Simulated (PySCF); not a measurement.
C5H13Si2 (doublet)

```xyz
20

C     0.4341   -1.3278    0.9321
C    -0.7024   -0.6147    0.2298
C    -0.9592   -1.1722   -1.1695
C    -0.3139    0.8318    0.1459
Si   -1.6368    2.1728    0.0172
C     0.9878    1.0691    0.1628
Si    2.1675   -0.4642    0.2485
H     0.4078   -1.1350    2.0014
H     0.4401   -2.4002    0.7591
H    -1.6258   -0.7336    0.8169
H    -1.7737   -0.6357   -1.6521
H    -1.2229   -2.2268   -1.1172
H    -0.0658   -1.0645   -1.7799
H    -2.5918    1.8225   -1.0392
H    -1.0092    3.4582   -0.2825
H    -2.3482    2.2401    1.2981
H     1.3998    2.0624    0.0909
H     3.2721    0.3870   -0.3517
H     2.8764   -0.7704    1.5056
H     2.2588   -1.4880   -0.8191
```

Geometry: GFN2-xTB.

These are results of PySCF, UKS B3LYP, pcH-1 on C H Si, non-relativistic, mean-field spin-orbit, GIAO, not measurements.

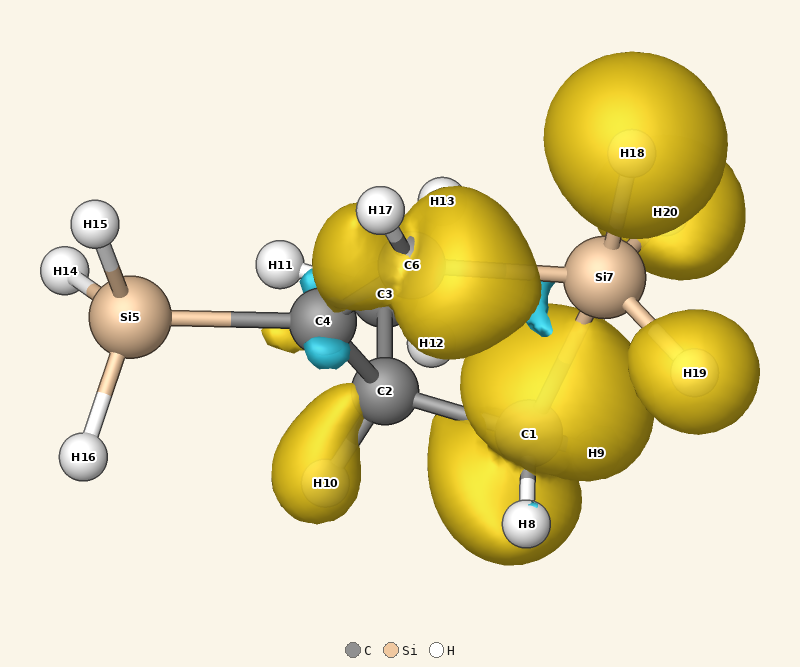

Figure 1. Isosurfaces of the spin density at +0.015 (yellow) and −0.015 e/Å³ (cyan), seen from one side.

> Describe the spin distribution.

The unpaired spin (1 electron) lies mostly on C1 (about 0.3), H18 (about 0.2), C6 (about 0.1), Si7 (about 0.1) and H20 (about 0.1), in electrons by Hirshfeld's partition.

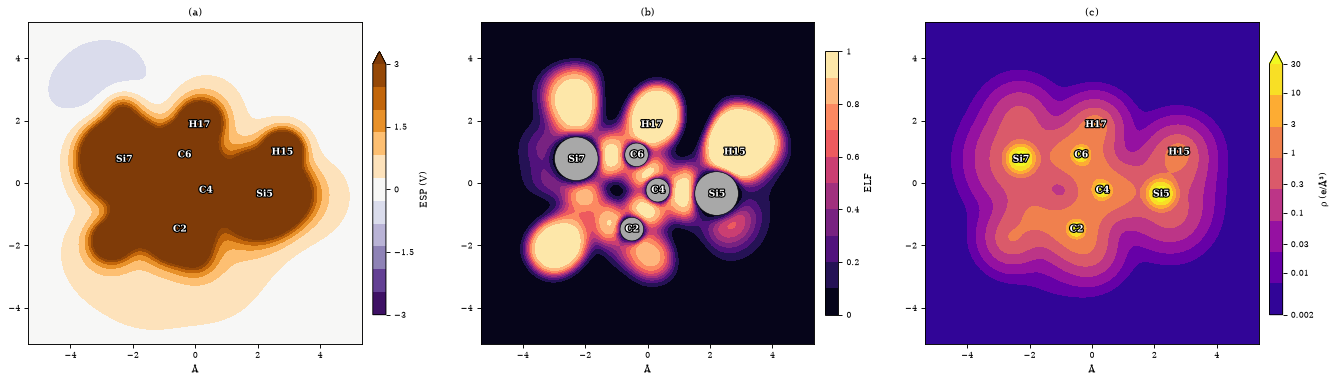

Figure 2. (a) molecular electrostatic potential; (b) electron localisation function; (c) total electron density on the plane of atoms C4, C6 and H17. Grey discs cover the atomic cores in the ELF map.

> What does the map show?

- The plane passes through C, Si and H nuclei.
- C–C (1.32 Å): the density is about 2.3 e/Å³ at the midpoint; the ELF peaks at about 0.90 between the atoms; a multiple bond.
- C–Si (1.89 Å): the density is about 0.93 e/Å³ at the midpoint; the ELF peaks at about 0.95 between the atoms (a shared electron pair).
- C–H (1.08 Å): ρ is about 2 e/Å³ halfway; the ELF climbs to about 1 towards the hydrogen, as it does in any bond to H; an ordinary covalent bond to hydrogen.
- C–C (1.50 Å): ρ is about 1.7 e/Å³ halfway; the ELF peaks at about 0.95 between the atoms, as expected for localised, covalent bonding.
- C–Si (1.94 Å): ρ at the midpoint is about 0.83 e/Å³; the ELF peaks at about 0.95 between the atoms (a shared electron pair).
- In this plane, outside the dense part of the molecule, the potential is most negative (−0.5 V) near H18, which lies off the plane.

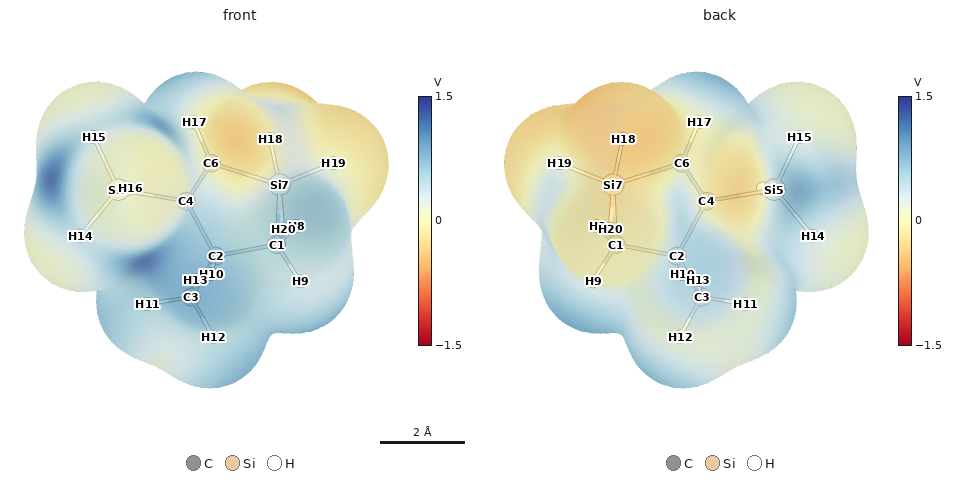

Figure 3. The electrostatic potential painted on the density surface at 0.002 e/bohr³, seen from the front and from behind; the colour scale runs from red (negative) to blue (positive).

> Which sites attract a positive test charge, and which a negative one?

A positive charge is drawn to the negative regions and a negative charge to the positive ones. The most negative region (about −0.4 V, or −9 kcal/mol for a unit charge) lies over H18, the most positive (about +1.2 V, or +28 kcal/mol for a unit charge) over Si5.

Time and hardware: the PySCF run behind this (20 atoms in its input) took 2.3 min of wall time on one thread of Arm Neoverse V1, with a peak memory of 1.2 GiB. The host was shared with other jobs, which can slow a run.
